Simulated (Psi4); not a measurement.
**wB97M-V/def2-SVPD (core potential) run of [SnH5]− (SMILES [H][Sn-]([H])([H])([H])[H])**

What is the energy change on altering one bond length of [SnH5]− at wB97M-V/def2-SVPD (core potential)? 

The calculation is run with Psi4 1.11.

2 further runs of the same task are left out: 2 set aside as unsound or not needed.

**1. The molecule**

The species is [SnH5]− (6 atoms), meant as a singlet with charge -1. SMILES: `[H][Sn-]([H])([H])([H])[H]`. The shape comes from GFN2-xTB, which is rough for such elements, and wasn't checked as a minimum.

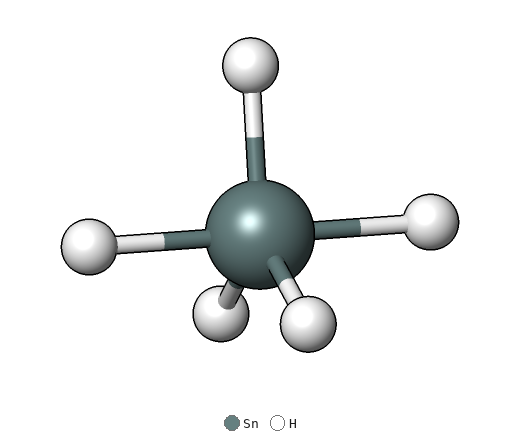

Viewed from a chosen angle; tin teal, hydrogen white.

**2. The energy at wB97M-V/def2-SVPD (core potential)**

File run.py:

```python
import psi4

psi4.set_memory(1600000000)
psi4.set_num_threads(1)
psi4.set_output_file('run.log', False)

m = psi4.geometry("""
-1 1
Sn     0.00085038    -0.00266451     0.00079368
H     -0.03792680    -0.01188638     3.56362663
H      0.03826695     0.02025786    -3.56785962
H      3.36896594     0.02037125     0.03564023
H     -1.70542114     2.90256264    -0.00646286
H     -1.66475423    -2.92862196    -0.02573807
units bohr
symmetry c1
no_reorient
no_com
""")

options = {'puream': True, 'e_convergence': 1e-09, 'd_convergence': 1e-08, 'scf_type': 'pk', 'dft_radial_points': 99, 'dft_spherical_points': 590}
psi4.set_options(options)

E = psi4.energy("wb97m-v/def2-SVPD")
print(f'wb97m-v/def2-SVPD energy: {E:.10f} Eh')
for k, v in sorted(psi4.core.scalar_variables().items()):
    print(f'{k:45s} {v:18.10f}')
```

On the command line:

```sh
$ python run.py
```

run.log:

```text
h
    h
    h

    -----------------------------------------------------------------------

    Memory:     1.5 GiB
    Threads:    1
                ecpint, einsums, f̶o̶r̶t̶e̶, gauxc, gcp, g̶d̶m̶a̶, geometric, g̶p̶u̶_̶d̶f̶c̶c̶,
                i̶n̶t̶e̶g̶r̶a̶t̶o̶r̶x̶x̶, i̶p̶i̶, libefp, m̶d̶i̶, m̶p̶2̶d̶, m̶r̶c̶c̶, ooo,
                o̶p̶e̶n̶f̶e̶r̶m̶i̶o̶n̶p̶s̶i̶4̶, pcmsolver, p̶s̶i̶4̶f̶o̶c̶k̶c̶i̶, p̶s̶i̶x̶a̶s̶,
                p̶y̶e̶i̶n̶s̶u̶m̶s̶, r̶e̶s̶p̶, s̶i̶m̶i̶n̶t̶, s̶n̶s̶m̶p̶2̶,
                v̶2̶r̶d̶m̶_̶c̶a̶s̶s̶c̶f̶

   => Loading Basis Set <=

    Name: DEF2-SVPD
    Role: ORBITAL
    Keyword: BASIS

    !!!  WARNING: ECP capability is in beta. Please check occupations closely.  !!!

         ---------------------------------------------------------
                                   SCF
                              RKS Reference
                        1 Threads,   1525 MiB Core
         ---------------------------------------------------------

  ==> Geometry <==

    Molecular point group: c1
    Full point group: C1

    Geometry (in Bohr), charge = -1, multiplicity = 1:

       Center              X                  Y                   Z               Mass
    ------------   -----------------  -----------------  -----------------  -----------------
         SN           0.000850380000    -0.002664510000     0.000793680000   119.902201630000
         H           -0.037926800000    -0.011886380000     3.563626630000     1.007825032230
         H            0.038266950000     0.020257860000    -3.567859620000     1.007825032230
         H            3.368965940000     0.020371250000     0.035640230000     1.007825032230
         H           -1.705421140000     2.902562640000    -0.006462860000     1.007825032230
         H           -1.664754230000    -2.928621960000    -0.025738070000     1.007825032230

  Running in c1 symmetry.

  Rotational constants: A =      1.75504  B =      1.40763  C =      1.40661 [cm^-1]
  Rotational constants: A =  52614.68725  B =  42199.69165  C =  42169.12624 [MHz]
  Nuclear repulsion =   33.811612376505792

  Charge       = -1
  Multiplicity = 1
  Electrons    = 28
  Nalpha       = 14
  Nbeta        = 14

  ==> Algorithm <==

  SCF Algorithm Type is PK.
  DIIS enabled.
  MOM disabled.
  Fractional occupation disabled.
  Guess Type is SAD.
  Energy threshold   = 1.00e-09
  Density threshold  = 1.00e-08
  Integral threshold = 1.00e-12

  ==> Primary Basis <==

  Basis Set: DEF2-SVPD
    Blend: DEF2-SVPD
    Number of shells: 32
    Number of basis functions: 72
    Number of Cartesian functions: 75
    Spherical Harmonics?: true
    Max angular momentum: 2

  Core potential: DEF2-SVPD
    Number of shells: 4
    Number of ECP primitives: 18
    Number of ECP core electrons: 28
    Max angular momentum: 3

  ==> DFT Potential <==

   => LibXC <=

    Version 7.1.2

   => Composite Functional: WB97M-V <=

    wB97M-V Hyb-GGA Exchange-Correlation Functional

    Deriv               =              1
    GGA                 =           TRUE
    Meta                =           TRUE

    Exchange Hybrid     =           TRUE
    MP2 Hybrid          =          FALSE

   => Exchange-Correlation Functionals <=

    1.0000   wB97M-V exchange-correlation functional

   => Exact (HF) Exchange <=

    0.8500            HF,LR [omega = 0.3000]
    0.1500               HF

   => LibXC Density Thresholds  <==

    XC_HYB_MGGA_XC_WB97M_V:  1.00E-13

   => VV10 Non-Local Parameters <=

    VV10 B              =     6.0000E+00
    VV10 C              =     1.0000E-02

   => Molecular Quadrature <=

    Radial Scheme          =       TREUTLER
    Pruning Scheme         =           NONE
    Nuclear Scheme         =       TREUTLER

    Blocking Scheme        =         OCTREE
    BS radius alpha        =              1
    Pruning alpha          =              1
    Radial Points          =             99
    Spherical Points       =            590
    Total Points           =         336959
    Total Blocks           =           2498
    Max Points             =            256
    Max Functions          =             72
    Weights Tolerance      =       1.00E-15

  ==> Integral Setup <==

  Using in-core PK algorithm.
   Calculation information:
      Number of atoms:                   6
      Number of AO shells:              32
      Number of primitives:             55
      Number of atomic orbitals:        75
      Number of basis functions:        72

      Integral cutoff                 1.00e-12
      Number of threads:                 1

  Performing in-core PK
  Using 10363518 doubles for integral storage.
  We computed 139649 shell quartets total.
  Whereas there are 139656 unique shell quartets.

  Computing range-separated integrals for PK
  We computed 139649 wK shell quartets total.
  Whereas there are 139656 wK unique shell quartets.

  ==> DiskJK: Disk-Based J/K Matrices <==

    J tasked:                  Yes
    K tasked:                  Yes
    wK tasked:                 Yes
    Omega:               3.000E-01
    Memory [MiB]:              205
    Schwarz Cutoff:          1E-12

  Cached 50.0% of DFT collocation blocks in 0.843 [GiB].

  Minimum eigenvalue in the overlap matrix is 1.0129216668E-03.
  Reciprocal condition number of the overlap matrix is 1.6273203701E-04.
    Using symmetric orthogonalization.

  ==> Pre-Iterations <==

  SCF Guess: Superposition of Atomic Densities via on-the-fly atomic UHF (no occupation information).

   -------------------------
    Irrep   Nso     Nmo
   -------------------------
     A         72      72
   -------------------------
    Total      72      72
   -------------------------

  ==> Iterations <==

                        Total Energy        Delta E     RMS |[F,P]|

   @RKS iter SAD:  -215.53849966505652   -2.15538e+02   0.00000e+00
   @RKS iter   1:  -216.97428652303756   -1.43579e+00   6.57098e-03 ADIIS/DIIS
   @RKS iter   2:  -217.11062791489908   -1.36341e-01   4.10808e-03 ADIIS/DIIS
   @RKS iter   3:  -217.14598101054739   -3.53531e-02   2.52992e-04 ADIIS/DIIS
   @RKS iter   4:  -217.14614452188434   -1.63511e-04   4.60620e-05 DIIS
   @RKS iter   5:  -217.14616543618601   -2.09143e-05   1.09825e-05 DIIS
   @RKS iter   6:  -217.14616759116669   -2.15498e-06   3.05241e-06 DIIS
   @RKS iter   7:  -217.14616787778291   -2.86616e-07   1.04716e-06 DIIS
   @RKS iter   8:  -217.14616791128398   -3.35011e-08   2.37188e-07 DIIS
   @RKS iter   9:  -217.14616791261307   -1.32908e-09   2.51664e-08 DIIS
   @RKS iter  10:  -217.14616791262287   -9.80549e-12   4.55030e-09 DIIS
  Energy and wave function converged.

  ==> Post-Iterations <==

   Electrons on quadrature grid:
      Ntotal   =   27.9999999878 ; deviation = -1.224e-08

    Orbital Energies [Eh]
    ---------------------

    Doubly Occupied:

       1A     -5.047737     2A     -3.379297     3A     -3.379282
       4A     -3.374883     5A     -0.937926     6A     -0.937911
       7A     -0.935249     8A     -0.931076     9A     -0.931063
      10A     -0.422092    11A     -0.220422    12A     -0.220166
      13A     -0.208338    14A     -0.085984

    Virtual:

      15A      0.176569    16A      0.242035    17A      0.242172
      18A      0.266945    19A      0.267036    20A      0.297641
      21A      0.326620    22A      0.326778    23A      0.333001
      24A      0.344040    25A      0.373208    26A      0.391280
      27A      0.391309    28A      0.461098    29A      0.464618
      30A      0.464736    31A      0.484401    32A      0.484625
      33A      0.493644    34A      0.538806    35A      0.554098
      36A      0.554689    37A      0.587420    38A      0.587508
      39A      0.613009    40A      0.636144    41A      0.715385
      42A      0.740406    43A      0.740537    44A      0.830324
      45A      0.831271    46A      0.877586    47A      0.877815
      48A      0.970537    49A      1.114655    50A      1.118814
      51A      1.119093    52A      1.166448    53A      1.322669
      54A      1.896466    55A      1.907279    56A      1.909771
      57A      1.909869    58A      1.934704    59A      1.934728
      60A      1.994401    61A      1.994834    62A      2.002160
      63A      2.088935    64A      2.089263    65A      2.100230
      66A      2.294898    67A      2.295497    68A      2.375822
      69A     15.811562    70A     15.955301    71A     15.956754
      72A     52.482232

    Final Occupation by Irrep:
              A
    DOCC [    14 ]
    NA   [    14 ]
    NB   [    14 ]

  @RKS Final Energy:  -217.14616791262287

   => Energetics <=

    Nuclear Repulsion Energy =             33.8116123765057921
    One-Electron Energy =                -451.9517869027569645
    Two-Electron Energy =                 214.3936251699980176
    DFT Exchange-Correlation Energy =     -13.5058050860029724
    Empirical Dispersion Energy =           0.0000000000000000
    VV10 Nonlocal Energy =                  0.1061865296332206
    Total Energy =                       -217.1461679126228717

Computation Completed

Properties will be evaluated at   0.000000,   0.000000,   0.000000 [a0]

Properties computed using the SCF density matrix

 Multipole Moments:

 ------------------------------------------------------------------------------------
     Multipole            Electronic (a.u.)      Nuclear  (a.u.)        Total (a.u.)
 ------------------------------------------------------------------------------------

 L = 1.  Multiply by 2.5417464519 to convert [e a0] to [Debye]
 Dipole X            :         -0.0174240            0.0178391            0.0004151
 Dipole Y            :          0.0514866           -0.0559358           -0.0044492
 Dipole Z            :         -0.0121054            0.0166673            0.0045619
 Magnitude           :                                                    0.0063858

 ------------------------------------------------------------------------------------

	total time  =         64 seconds =       1.07 minutes
```

Standard output:

```text
wb97m-v/def2-SVPD energy: -217.1461679126 Eh
CURRENT ENERGY                                   -217.1461679126
CURRENT REFERENCE ENERGY                         -217.1461679126
DD SOLVATION ENERGY                                 0.0000000000
DFT FUNCTIONAL TOTAL ENERGY                      -217.1461679126
DFT TOTAL ENERGY                                 -217.1461679126
DFT VV10 ENERGY                                     0.1061865296
DFT XC ENERGY                                     -13.5058050860
GRID ELECTRONS ALPHA                               13.9999999939
GRID ELECTRONS BETA                                13.9999999939
GRID ELECTRONS TOTAL                               27.9999999878
NUCLEAR REPULSION ENERGY                           33.8116123765
ONE-ELECTRON ENERGY                              -451.9517869028
PCM POLARIZATION ENERGY                             0.0000000000
PE ENERGY                                           0.0000000000
SCF ITERATION ENERGY                             -217.1461679126
SCF ITERATIONS                                     10.0000000000
SCF TOTAL ENERGY                                 -217.1461679126
TWO-ELECTRON ENERGY                               214.3936251700
XC GRID RADIAL POINTS                              99.0000000000
XC GRID SPHERICAL POINTS                          590.0000000000
XC GRID TOTAL POINTS                           336959.0000000000
```

It took 66 s on 1 thread of Intel Xeon Platinum 8488C (Sapphire Rapids), shared host; peak memory 1.2 GiB.

(Continued in part 2 of 2.)
